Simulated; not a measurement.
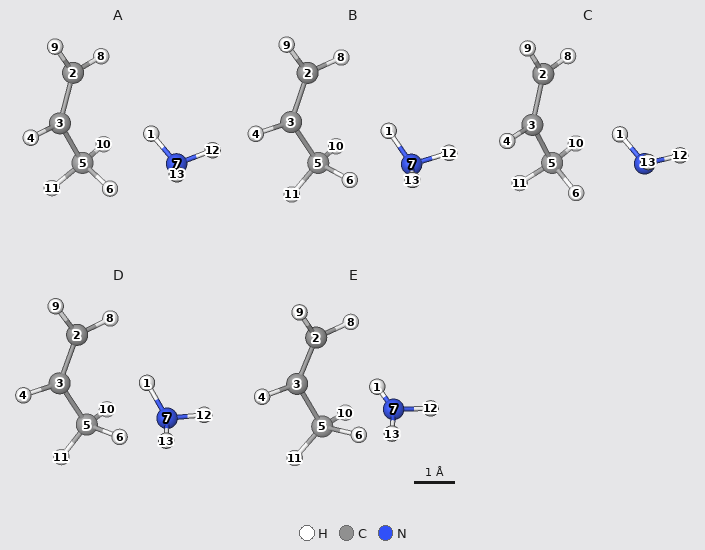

5 geometries from one relaxation of C$_{3}$H$_{9}$N (started from a transition state, displaced along its imaginary mode), in shuffled order. A ball-and-stick model, seen at a tilt.

Level of theory: RKS PBE0-D4/def2-TZVP. Set-up: force threshold 0.005 eV/Å; at most 200 steps.

Order the frames from highest to lowest energy.

Answer. E, D, B, A, C. They are steps 0, 2, 4, 7, 21, at +5.615 eV, +0.463 eV, +0.093 eV, +0.016 eV relative to the last. The energy falls by 5.615 eV in 20 accepted moves (21 points after the start). Largest force component: 31 eV/Å at the start, 0.002 eV/Å at the end. The line search rejected the trial step at point 13 of the run, counted from 0. The largest move after the best rigid fit is that of H13, 0.91 Å. Largest moves by element: H 0.91 Å, N 0.73 Å, C 0.32 Å. Among the contacts that change: H6–N7 1.536 → 2.872 Å, H1–N7 0.710 → 1.015 Å, C5–H6 1.321 → 1.094 Å, C2–H8 1.110 → 1.086 Å. Among the angles between lasting bonds that change: C3–C5–H6 93.1° → 110.2°, H6–C5–H11 121.4° → 107.2°, H1–N7–H12 120.7° → 107.1°. Among other motions, groups turn about C3–C5 by about 35°. Cost: 47 s on 4 threads of Arm Neoverse V1, on a shared host.
